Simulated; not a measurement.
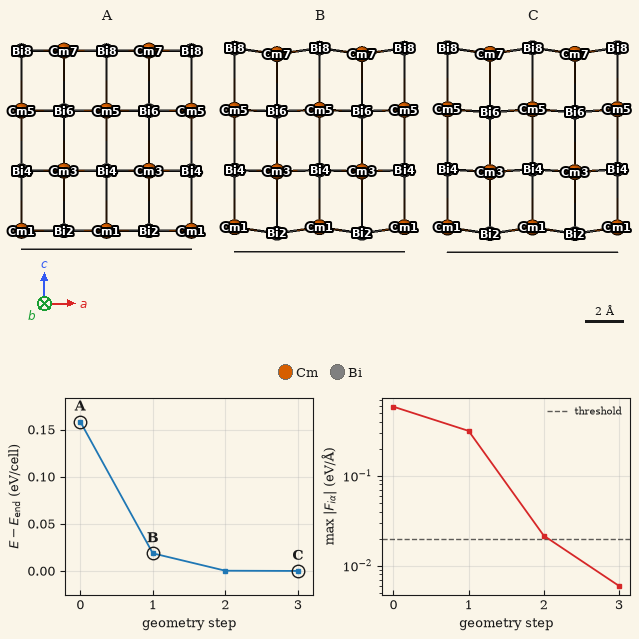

Frames of a relaxation of a slab of composition CmBi (cut from the Fm-3m phase), marked on the history of the run. Style: ball-and-stick. Shown: the 2 × 1 repeat of the cell, outlined in the plane, without the vacuum, along the b axis.

The slab is the (1 0 0) face of CmBi.

Method: DFT PBE+U, scalar-relativistic, plane waves, PAW. Set-up: plane-wave cutoff 420 eV; k-point mesh 6 × 6 × 1; occupations gaussian; smearing width 0.1 eV; U Cm 4.0 eV; collinear spin; dipole correction; atoms relaxed in a fixed cell; force threshold 0.02 eV/Å; at most 60 steps.

**Describe the path.**

The energy falls by 0.158 eV per cell of the calculation in 3 geometry steps. The largest force component goes from 0.59 to 0.006 eV/Å. The largest moves relative to the structure's centre, 0.18 Å, are those of Cm1 and Cm7. Cm7 goes along the normal (−c). By element the largest moves are Cm 0.18 Å, Bi 0.16 Å. The lattice vectors keep their values. Some distances before and after: Bi6–Cm7 3.240 → 3.145 Å, Bi2–Cm3 3.240 → 3.319 Å, Cm1–Bi2 3.240 → 3.257 Å, Bi4–Cm5 3.240 → 3.233 Å. Bond angles that change, for instance: Cm1–Bi2–Cm1 180.0° → 168.2°, Bi2–Cm1–Bi2 180.0° → 168.2°, Bi2–Cm1–Bi4 90.0° → 95.9°. The run may lie on a higher electronic state than the lowest, so the end point isn't shown to be the ground-state structure. From step 0 to 1: Cm atoms move most (0.19 Å), energy −0.140 eV per cell of the calculation. From step 1 to 3: Bi atoms move most (0.05 Å), energy −18.7 meV per cell of the calculation.

```
step  E − E(0), meV/atom  largest force component, eV/Å
   0                0.00                         0.5862
   1              -17.46                         0.3154
   2              -19.77                         0.0215
   3              -19.80                         0.0060
```

Run time: the PBE+U relaxation behind this (8 atoms in its input) took 1.7 min (wall time) on 4 threads of Intel Xeon Platinum 8259CL (Skylake/Cascade Lake), with a peak memory of 2 GiB. The command was `dft run input.yaml --threads 4 --pin off --max-ram 10240MiB --backend cpu --events-out ev --progress --plain --runs-dir out`. The host was shared, so the time is rough. The program was a development build.
